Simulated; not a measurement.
# Geometry relaxation, with input and output: GdN (part 1 of 3)

System: GdN (slab, 6 atoms in the cell).
Method: DFT PBE, scalar-relativistic, plane waves, PAW, spin-polarised.

The input holds or restrains some coordinates. Forces given for the steps count only the free coordinates. It belongs to a series of runs on one base structure; here: clean slab, lower half held. Figures and captions count atoms from 1; the log counts them from 0 in places.

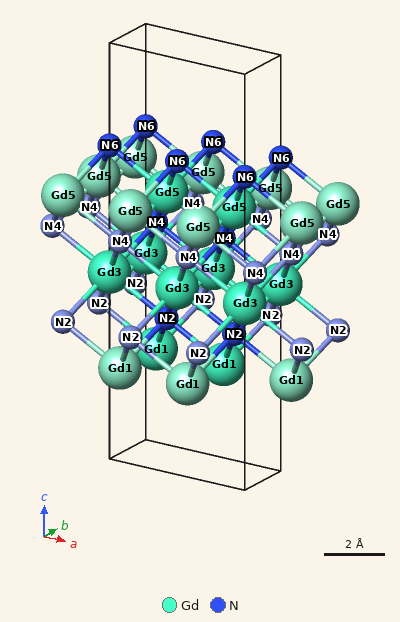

*The input geometry (ball-and-stick view of the 2 × 1 repeat of the cell, with the vacuum cut short, seen slightly off an axis; neighbours outside the cell are drawn fainter; atoms are numbered from 1 in the order of the input). An atom can appear more than once, as a periodic image.*

Near neighbours in the periodic cell (some may lie outside the picture): Gd has 3 N at 2.49 Å; N has 6 Gd at 2.49 Å; Gd has 6 N at 2.49 Å; N has 3 Gd at 2.49 Å.

The input:
```yaml
crystal:
  lattice:
    - [3.5245063075, 0.0, 0.0]
    - [-1.7622531537, 3.0523119981, 0.0]
    - [0.0, 0.0, 24.1943683738]
  atoms:
    - { symbol: Gd, position: [0.3333333333, 0.6666666667, 0.3513214261], spin: 7.55 }
    - { symbol: "N", position: [0.6666666667, 0.3333333333, 0.4107928556] }
    - { symbol: Gd, position: [0.0, 0.0, 0.4702642852], spin: 7.55 }
    - { symbol: "N", position: [0.3333333333, 0.6666666667, 0.5297357148] }
    - { symbol: Gd, position: [0.6666666667, 0.3333333333, 0.5892071444], spin: 7.55 }
    - { symbol: "N", position: [0.0, 0.0, 0.6486785739] }
basis:
  ecutwfc: 420
kpoints:
  mp_grid: { grid: [9, 9, 1] }
hamiltonian:
  xc: pbe
scf:
  occupations: { method: gaussian, width: 0.1 }
  lower_state_search: "off"
output:
  forces: true
  eigenvalues: true
  populations: true
  write_density: true
  write_potential: true
  elf: true
  volumetric_format: npy
magnetization:
  spin_polarized: true
relax:
  adjacent_minimum: "off"
  f_tol: 0.03
  max_steps: 70
  constraints: [{ sites: [0, 1, 2] }]
efield:
  axis: 3
  dipole_correction: true
  ramp_width: 0.04
```

Command:
```bash
dft run input.yaml --threads 4 --pin off --max-ram 10240MiB --backend cpu --events-out ev --progress --plain --runs-dir out
```

Log:
```
Gd: projections on atomic orbitals take those of the free atom [Kr 4d10] 4f7 5s2 5p6 5d1 6s2, of charge +0.00 (hamiltonian.pseudopotentials.projection_atoms); the dataset's partial waves leave at most 2.5e-4 of an orbital's norm unspanned inside its sphere
Engine: dft, x86_64-unknown-linux-gnu
Pseudopotentials: kind: paw
Pseudopotential: Gd, paw, valence charge 18, recommended cutoff 420 eV (normal), Gd.paw
Pseudopotential: N, paw, valence charge 5, recommended cutoff 420 eV (normal), N.paw
Functional definition: PBE
  parameter kappa = 0.804
  parameter beta = 0.06672455060314922
  exchange = pbe_x(kappa = kappa, mu = beta*pi^2/3)
  correlation = pbe_c(beta = beta)
Crystal: 6 atoms, lattice volume = 260.280 Å³
Basis set: ecut = 420 eV, 5031 PW (Γ), exchange–correlation on 48×48×324 points (8 copies of the dense FFT grid, shifted against one another)
Bands: 55, of which v1, the nominal top of the filled ones, is band 35 counted from 1 (34 counted from 0)
Symmetry: 6 space group operations
k-points: 12 of 81 (time reversal used)
Non-local potential: Gd, projectors of the file, l = 0: 3, l = 1: 2, l = 2: 2, l = 3: 3
Non-local potential: N, projectors of the file, l = 0: 2, l = 1: 2, l = 2: 1
PAW form: soft (Blöchl's): semilocal exchange-correlation on the pseudo side does not see the compensation charge
PAW one-centre angular grid: Gd, 590 points (default); XC on 64 Gauss nodes
PAW one-centre angular grid: N, 110 points (default); XC on 64 Gauss nodes
Initial density: superposition of atomic densities (neutral atoms: chi_scale 0, normalization atom)
Starting moments: Σ|m| = 22.65 μB on 3 of 6 sites
Initial wavefunctions: pseudopotential atomic-orbital guess
Functional: x = pbe(κ = 0.804, μ = 0.2195149727645171), c = pbe(β = 0.06672455060314922)
SCF iter   1: F=—  HF=-29156.062440 eV  |F-HF|=—  |Δ(HF+E_count)|=         —  Δρ=1.82e-1 (↑1.30e-1 ↓1.82e-1)  dr2=1.23e2  dr2_m=5.21e1  M=21.000 μB ∫|m|=21.800 μB  β_m=1.00  ethr=3.10e-3  p=-0.000 e·Å  D=-4.02e-10 V/Å  ΔV_dip=0.00 eV  dr2_dipole=4.49e1  V_vac-E_F(+/−)=8.39/8.39 eV  ⟨swp⟩=6.5  Hψ=5404  notcnv=0
efield: sawtooth ramp at fractional position 0.9800 (placed from the atoms, in the widest stretch of the axis that holds none; the zero of the levels goes with the place), width 0.0400; the density the first Hamiltonian is built on has a dipole p = -0.000 e·Å; the dipole correction subtracts the counter field D = -4.02e-10 V/Å, which shifts the + side's vacuum level by +0.00 eV against the − side's; the planar-averaged density in the ramp window peaks in size at 4.0e-9 e/Å³
preconditioner: auto → Resta (q_TF=auto, 2.187 Å⁻¹)  ε∞=3.4  [insulator: Δε(μ)=0.104 eV  Ē_g=11.803 eV  σ=0.100 eV  W_gap=0.54  n_scr=46 (ndim 8)  ℏωp=18.3 eV  f_vac=0.550  D(μ)=0.89/eV (n_scr^D=6)  ε∞_Penn≈3.4  vacuum switching on, ρ_ref=1.0e-2 e/Å³]
spin=Collinear: Resta preconditioning applied to the charge; magnetization (m = ρ↑ − ρ↓) channel mixes plain (no charge-response kernel on spin).
SCF iter   2: F=—  HF=-29249.947609 eV  |F-HF|=—  |Δ(HF+E_count)|=    9.39e1  Δρ=3.86e-1 (↑3.86e-1 ↓3.81e-1)  dr2=6.88e3  dr2_m=1.51e2  M=7.624 μB ∫|m|=8.068 μB  β_m=0.30  ethr=3.10e-3  p=-1.105 e·Å  D=-7.68e-1 V/Å  ΔV_dip=18.58 eV  dr2_dipole=2.90e3  V_vac-E_F(+/−)=17.32/-1.26 eV  ⟨swp⟩=16.2  Hψ=10146  notcnv=0  defer=183  κ⁻¹=1.0e0(r=1)
preconditioner: auto → LDOS  [metal: Δε(μ)=0.009 eV  Ē_g=12.223 eV  σ=0.100 eV  W_gap=0.05  n_scr=46 (ndim 8)  ℏωp=17.8 eV  f_vac=0.562  D(μ)=11.17/eV (n_scr^D=110)]
spin=Collinear: LDOS preconditioning applied to the charge; magnetization (m = ρ↑ − ρ↓) channel mixes plain (no charge-response kernel on spin).
SCF iter   3: F=—  HF=-29163.548993 eV  |F-HF|=—  |Δ(HF+E_count)|=    8.64e1  Δρ=3.38e-1 (↑9.30e-2 ↓3.38e-1)  dr2=7.44e2  dr2_m=4.24e1  M=13.000 μB ∫|m|=13.617 μB  β_m=0.30  ethr=3.10e-3  p=-0.208 e·Å  D=-1.45e-1 V/Å  ΔV_dip=3.50 eV  dr2_dipole=3.29e1  V_vac-E_F(+/−)=11.19/7.69 eV  ⟨swp⟩=9.3  Hψ=6690  notcnv=0  defer=172  κ⁻¹=1.3e-2(r=2)
SCF iter   4: F=—  HF=-29148.401092 eV  |F-HF|=—  |Δ(HF+E_count)|=    1.51e1  Δρ=1.44e-1 (↑9.71e-2 ↓1.44e-1)  dr2=4.30e1  dr2_m=3.34e1  M=20.427 μB ∫|m|=21.044 μB  β_m=1.00  ethr=3.10e-3  p=-0.069 e·Å  D=-4.81e-2 V/Å  ΔV_dip=1.16 eV  dr2_dipole=1.90e1  V_vac-E_F(+/−)=7.35/6.18 eV  ⟨swp⟩=5.6  Hψ=3971  notcnv=0  defer=175  κ⁻¹=2.0e-4(r=3)
SCF iter   5: F=—  HF=-29140.874638 eV  |F-HF|=—  |Δ(HF+E_count)|=    7.53e0  Δρ=2.25e-2 (↑1.95e-2 ↓2.25e-2)  dr2=1.05e1  dr2_m=4.48e-1  M=20.159 μB ∫|m|=21.961 μB  β_m=0.30  ethr=3.10e-3  p=-0.183 e·Å  D=-1.27e-1 V/Å  ΔV_dip=3.08 eV  dr2_dipole=2.65e0  V_vac-E_F(+/−)=8.06/4.98 eV  ⟨swp⟩=7.1  Hψ=3504  notcnv=0  defer=126  κ⁻¹=8.1e-5(r=4)
SCF iter   6: F=—  HF=-29146.830351 eV  |F-HF|=—  |Δ(HF+E_count)|=    5.96e0  Δρ=2.09e-2 (↑1.79e-2 ↓2.09e-2)  dr2=2.35e0  dr2_m=5.81e-1  M=19.899 μB ∫|m|=22.507 μB  β_m=0.30  ethr=3.10e-3  p=-0.181 e·Å  D=-1.26e-1 V/Å  ΔV_dip=3.04 eV  dr2_dipole=2.87e-3  V_vac-E_F(+/−)=7.97/4.93 eV  ⟨swp⟩=3.3  Hψ=2312  notcnv=0  defer=121  κ⁻¹=6.6e-6(r=5)
SCF iter   7: F=—  HF=-29149.685037 eV  |F-HF|=—  |Δ(HF+E_count)|=    2.85e0  Δρ=2.37e-2 (↑2.37e-2 ↓1.32e-2)  dr2=1.03e1  dr2_m=6.98e-1  M=19.335 μB ∫|m|=22.772 μB  β_m=0.30  ethr=3.10e-3  p=-0.252 e·Å  D=-1.75e-1 V/Å  ΔV_dip=4.23 eV  dr2_dipole=4.83e0  V_vac-E_F(+/−)=8.07/3.84 eV  ⟨swp⟩=4.4  Hψ=2598  notcnv=0  defer=123  κ⁻¹=5.3e-7(r=6)
SCF iter   8: F=—  HF=-29151.094168 eV  |F-HF|=—  |Δ(HF+E_count)|=    1.41e0  Δρ=1.54e-2 (↑1.54e-2 ↓1.14e-2)  dr2=2.75e0  dr2_m=3.74e-1  M=19.698 μB ∫|m|=23.018 μB  β_m=1.00  ethr=3.10e-3  p=-0.239 e·Å  D=-1.66e-1 V/Å  ΔV_dip=4.02 eV  dr2_dipole=1.36e0  V_vac-E_F(+/−)=7.68/3.67 eV  ⟨swp⟩=2.2  Hψ=1718  notcnv=0  defer=123  κ⁻¹=2.9e-7(r=7)
SCF iter   9: F=—  HF=-29151.657883 eV  |F-HF|=—  |Δ(HF+E_count)|=   5.64e-1  Δρ=7.04e-3 (↑7.04e-3 ↓4.54e-3)  dr2=2.68e0  dr2_m=2.64e-2  M=19.784 μB ∫|m|=23.358 μB  β_m=1.00  ethr=3.10e-3  p=-0.226 e·Å  D=-1.57e-1 V/Å  ΔV_dip=3.81 eV  dr2_dipole=1.33e0  V_vac-E_F(+/−)=7.36/3.55 eV  ⟨swp⟩=2.8  Hψ=1759  notcnv=0  defer=123  κ⁻¹=9.4e-8(r=8)
SCF iter  10: F=—  HF=-29152.096951 eV  |F-HF|=—  |Δ(HF+E_count)|=   4.39e-1  Δρ=6.59e-3 (↑6.59e-3 ↓4.41e-3)  dr2=3.69e0  dr2_m=8.80e-3  M=19.842 μB ∫|m|=23.574 μB  β_m=1.20  ethr=3.10e-3  p=-0.225 e·Å  D=-1.57e-1 V/Å  ΔV_dip=3.79 eV  dr2_dipole=1.87e0  V_vac-E_F(+/−)=7.31/3.51 eV  ⟨swp⟩=1.5  Hψ=1472  notcnv=0  defer=124
Mixer restart at iter 10: flushing history
spin-set hold released at iteration 10 (site moments contracting): the magnetisation degrees of freedom join the quasi-Newton model from the next iteration; the mixer history was flushed
SCF iter  11: F=—  HF=-29152.297176 eV  |F-HF|=—  |Δ(HF+E_count)|=   2.00e-1  Δρ=4.77e-3 (↑4.43e-3 ↓4.77e-3)  dr2=3.45e0  dr2_m=9.97e-3  M=19.994 μB ∫|m|=23.744 μB  β_m=0.58  ethr=3.10e-3  p=-0.218 e·Å  D=-1.52e-1 V/Å  ΔV_dip=3.67 eV  dr2_dipole=1.71e0  V_vac-E_F(+/−)=7.25/3.58 eV  ⟨swp⟩=2.0  Hψ=1501  notcnv=0  defer=125
density mixer auto → msr1: a metal under ldos (density of states about μ 2.01 of a free-electron gas's, 46 screened modes)
SCF iter  12: F=—  HF=-29152.518660 eV  |F-HF|=—  |Δ(HF+E_count)|=   2.21e-1  Δρ=5.99e-3 (↑2.94e-3 ↓5.99e-3)  dr2=7.35e-1  dr2_m=3.99e-2  M=20.526 μB ∫|m|=24.063 μB  β_m=0.58  ethr=3.10e-3  p=-0.204 e·Å  D=-1.42e-1 V/Å  ΔV_dip=3.44 eV  dr2_dipole=3.77e-1  V_vac-E_F(+/−)=7.08/3.64 eV  ⟨swp⟩=3.0  Hψ=1952  notcnv=0  defer=133
SCF iter  13: F=—  HF=-29152.547403 eV  |F-HF|=—  |Δ(HF+E_count)|=   2.87e-2  Δρ=9.41e-3 (↑4.18e-3 ↓9.41e-3)  dr2=4.24e-1  dr2_m=4.87e-2  M=20.347 μB ∫|m|=23.743 μB  β_m=0.47  ethr=1.06e-3  p=-0.195 e·Å  D=-1.36e-1 V/Å  ΔV_dip=3.28 eV  dr2_dipole=1.49e-2  V_vac-E_F(+/−)=7.08/3.80 eV  ⟨swp⟩=3.6  Hψ=2338  notcnv=0  defer=134
SCF iter  14: F=—  HF=-29152.554991 eV  |F-HF|=—  |Δ(HF+E_count)|=   7.59e-3  Δρ=4.58e-3 (↑4.58e-3 ↓3.63e-3)  dr2=4.94e-1  dr2_m=2.93e-2  M=20.661 μB ∫|m|=23.768 μB  β_m=0.73  ethr=6.14e-4  p=-0.201 e·Å  D=-1.39e-1 V/Å  ΔV_dip=3.37 eV  dr2_dipole=2.50e-1  V_vac-E_F(+/−)=7.07/3.70 eV  ⟨swp⟩=2.7  Hψ=2193  notcnv=0  defer=129
SCF iter  15: F=—  HF=-29152.573987 eV  |F-HF|=—  |Δ(HF+E_count)|=   1.90e-2  Δρ=4.56e-3 (↑3.64e-3 ↓4.56e-3)  dr2=6.40e-1  dr2_m=1.85e-2  M=20.675 μB ∫|m|=23.747 μB  β_m=0.84  ethr=6.14e-4  p=-0.207 e·Å  D=-1.44e-1 V/Å  ΔV_dip=3.49 eV  dr2_dipole=2.88e-1  V_vac-E_F(+/−)=7.14/3.65 eV  ⟨swp⟩=1.8  Hψ=1563  notcnv=0  defer=129
SCF iter  16: F=—  HF=-29152.562663 eV  |F-HF|=—  |Δ(HF+E_count)|=   1.13e-2  Δρ=3.47e-3 (↑2.66e-3 ↓3.47e-3)  dr2=3.30e-1  dr2_m=1.27e-2  M=20.617 μB ∫|m|=23.736 μB  β_m=0.77  ethr=6.14e-4  p=-0.212 e·Å  D=-1.47e-1 V/Å  ΔV_dip=3.57 eV  dr2_dipole=1.49e-1  V_vac-E_F(+/−)=7.19/3.62 eV  ⟨swp⟩=1.8  Hψ=1800  notcnv=0  defer=128
SCF iter  17: F=—  HF=-29152.562555 eV  |F-HF|=—  |Δ(HF+E_count)|=   1.08e-4  Δρ=3.25e-3 (↑1.76e-3 ↓3.25e-3)  dr2=1.84e-1  dr2_m=7.82e-3  M=20.587 μB ∫|m|=23.739 μB  β_m=0.88  ethr=4.78e-4  p=-0.216 e·Å  D=-1.50e-1 V/Å  ΔV_dip=3.64 eV  dr2_dipole=7.37e-2  V_vac-E_F(+/−)=7.24/3.60 eV  ⟨swp⟩=1.7  Hψ=1494  notcnv=0  defer=128
SCF iter  18: F=—  HF=-29152.561532 eV  |F-HF|=—  |Δ(HF+E_count)|=   1.02e-3  Δρ=2.36e-3 (↑1.18e-3 ↓2.36e-3)  dr2=7.74e-2  dr2_m=3.21e-3  M=20.556 μB ∫|m|=23.739 μB  β_m=0.68  ethr=2.66e-4  p=-0.219 e·Å  D=-1.52e-1 V/Å  ΔV_dip=3.69 eV  dr2_dipole=2.59e-2  V_vac-E_F(+/−)=7.29/3.60 eV  ⟨swp⟩=2.1  Hψ=1441  notcnv=0  defer=128
SCF iter  19: F=—  HF=-29152.556749 eV  |F-HF|=—  |Δ(HF+E_count)|=   4.78e-3  Δρ=1.14e-3 (↑5.34e-4 ↓1.14e-3)  dr2=1.54e-2  dr2_m=9.46e-4  M=20.533 μB ∫|m|=23.745 μB  β_m=0.75  ethr=1.12e-4  p=-0.220 e·Å  D=-1.53e-1 V/Å  ΔV_dip=3.71 eV  dr2_dipole=5.42e-3  V_vac-E_F(+/−)=7.31/3.61 eV  ⟨swp⟩=1.8  Hψ=1817  notcnv=0  defer=128
SCF iter  20: F=—  HF=-29152.556837 eV  |F-HF|=—  |Δ(HF+E_count)|=   8.80e-5  Δρ=1.93e-4 (↑1.93e-4 ↓1.41e-4)  dr2=3.70e-4  dr2_m=4.25e-5  M=20.523 μB ∫|m|=23.750 μB  β_m=0.81  ethr=2.24e-5  p=-0.221 e·Å  D=-1.54e-1 V/Å  ΔV_dip=3.71 eV  dr2_dipole=1.43e-4  V_vac-E_F(+/−)=7.33/3.62 eV  ⟨swp⟩=2.0  Hψ=1672  notcnv=0  defer=128
SCF iter  21: F=—  HF=-29152.557048 eV  |F-HF|=—  |Δ(HF+E_count)|=   2.11e-4  Δρ=2.03e-4 (↑1.58e-4 ↓2.03e-4)  dr2=2.83e-4  dr2_m=2.91e-5  M=20.528 μB ∫|m|=23.758 μB  β_m=0.65  ethr=5.36e-7  p=-0.221 e·Å  D=-1.54e-1 V/Å  ΔV_dip=3.71 eV  dr2_dipole=3.54e-5  V_vac-E_F(+/−)=7.33/3.62 eV  ⟨swp⟩=2.3  Hψ=1993  notcnv=0  defer=128
SCF iter  22: F=—  HF=-29152.557052 eV  |F-HF|=—  |Δ(HF+E_count)|=   3.91e-6  Δρ=5.87e-5 (↑5.87e-5 ↓4.70e-5)  dr2=4.79e-5  dr2_m=2.73e-6  M=20.528 μB ∫|m|=23.760 μB  β_m=0.63  ethr=4.11e-7  p=-0.221 e·Å  D=-1.53e-1 V/Å  ΔV_dip=3.71 eV  dr2_dipole=1.64e-5  V_vac-E_F(+/−)=7.33/3.62 eV  ⟨swp⟩=2.0  Hψ=1979  notcnv=0  defer=128
SCF iter  23: F=-29152.557038 eV  HF=-29152.557060 eV  |F-HF|=2.21e-5  |Δ(HF+E_count)|=   8.03e-6  Δρ=3.54e-5 (↑3.54e-5 ↓1.96e-5)  dr2=2.07e-5  dr2_m=1.01e-6  M=20.530 μB ∫|m|=23.762 μB  ethr=3.26e-8  p=-0.221 e·Å  D=-1.53e-1 V/Å  ΔV_dip=3.71 eV  dr2_dipole=7.70e-6  V_vac-E_F(+/−)=7.33/3.62 eV  ⟨swp⟩=29.6  Hψ=17152  notcnv=0
SCF 1 converged in 23 iterations: F = -29152.557038 eV  dr2 = 2.07e-5
  greatest PAW one-centre occupation: 0.999 electrons in one spin orbital (limit 2), on the Gd atom at site 0 (counted from 0), in its partial waves of l = 0
relax step   1: F+E_penalty+E_count = -29152.55703753 eV  Δ(F+E_penalty+E_count) = +0.000e0 eV  max|allowed force component| = 2.251e0 eV/Å  Δτ_max = 0.0000 Å  (23 SCF iters, dr2 threshold 2.25e-5 eV, accepted)
Initial density: handed on by an earlier stage of this run
Starting moments: Σ|m| = 22.65 μB on 3 of 6 sites; this step starts from the density that it was given
Initial wavefunctions: those handed on with the density
```

The PBE relaxation behind this (6 atoms in its input) took 96 s of wall time on 4 threads of Intel Xeon at 2.7 GHz, with a peak memory of 0.85 GiB. The host was shared, so the time is rough. The program was a development build.
